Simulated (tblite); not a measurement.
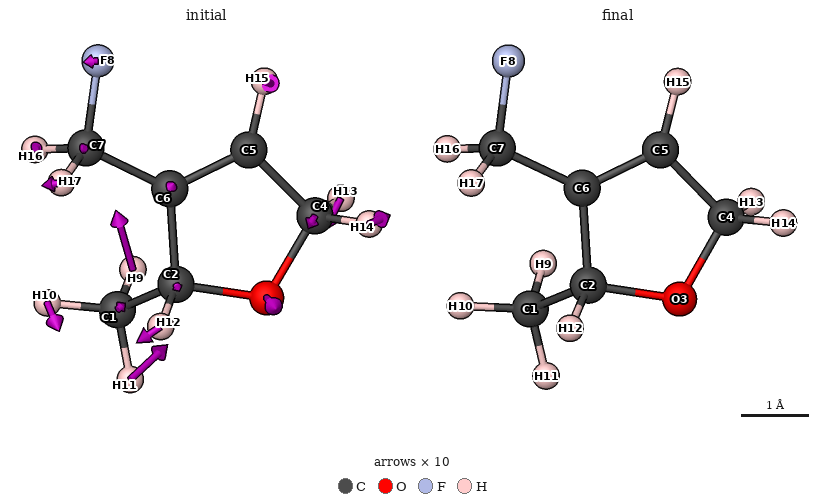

The structure of C6H9FO before (left) and after (right) a relaxation, at one scale. The purple arrows give the displacements, magnified 10 times.

The picture is a ball-and-stick view, seen at a tilt.

Computed with GFN2-xTB geometry optimisation, gas phase (tblite). 

### Describe what moved and what it gained.

After 46 geometry steps the energy has fallen by 0.060 eV. H9 moves most after the best rigid fit: 0.11 Å. Largest moves by element: H 0.11 Å, O 0.09 Å, C 0.03 Å, F 0.02 Å. Some distances before and after: C2–C6 1.488 → 1.510 Å, C1–H11 1.106 → 1.086 Å, O3–C4 1.439 → 1.419 Å, C4–H14 1.083 → 1.098 Å. Bond angles that change, for instance: C1–C2–O3 108.4° → 111.0°, H9–C1–H11 106.2° → 108.7°, H13–C4–H14 110.2° → 108.1°. The run took 0.25 s on 1 thread of Arm Neoverse V1, on a shared host.
